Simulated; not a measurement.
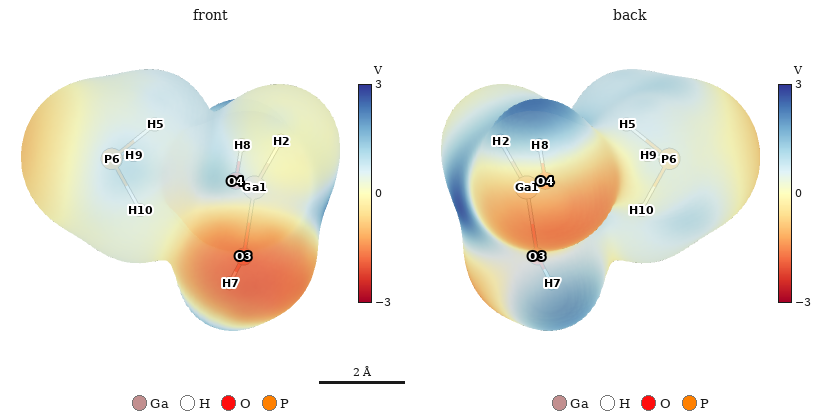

The picture shows: GaH3O2···PH3. The electrostatic potential painted on the density surface at 0.002 e/bohr³, seen from the front and from behind; the colour scale runs from red (negative) to blue (positive).

Computed with an electronic-structure code, RKS BHLYP-D4/def2-SVP.

```yaml
atoms:
  - { symbol: Ga, position_ang: [-0.0737, 1.2276, 0.0571] }
  - { symbol: H, position_ang: [1.1481, 1.7819, 0.8188] }
  - { symbol: O, position_ang: [-0.0823, 1.1273, -1.7107] }
  - { symbol: O, position_ang: [-1.6160, 0.7309, 0.7891] }
  - { symbol: H, position_ang: [1.7683, -1.2130, 0.7217] }
  - { symbol: P, position_ang: [0.9393, -2.1718, 0.0837] }
  - { symbol: H, position_ang: [-0.9023, 0.8285, -2.0977] }
  - { symbol: H, position_ang: [-1.6982, 0.7877, 1.7372] }
  - { symbol: H, position_ang: [-0.2533, -1.7024, 0.6903] }
  - { symbol: H, position_ang: [0.7702, -1.3966, -1.0896] }
```

Q: Where is the surface potential most negative and most positive?

A: The most negative region (about −1.9 V) lies over O3, the most positive (about +2.5 V) over Ga1. O3 is a likely acceptor of a hydrogen bond.

Run time: the BHLYP-D4/def2-SVP relaxation behind this (10 atoms in its input) needed 20 s on 2 threads of Intel Xeon 6975P-C (Granite Rapids), with a peak memory of 0.28 GiB. Launch command: `dft run input.yaml --threads 2 --pin off --max-ram 3072MiB --backend cpu --events-out ev --progress --plain --runs-dir out`. The host was shared, and the program was a development build.
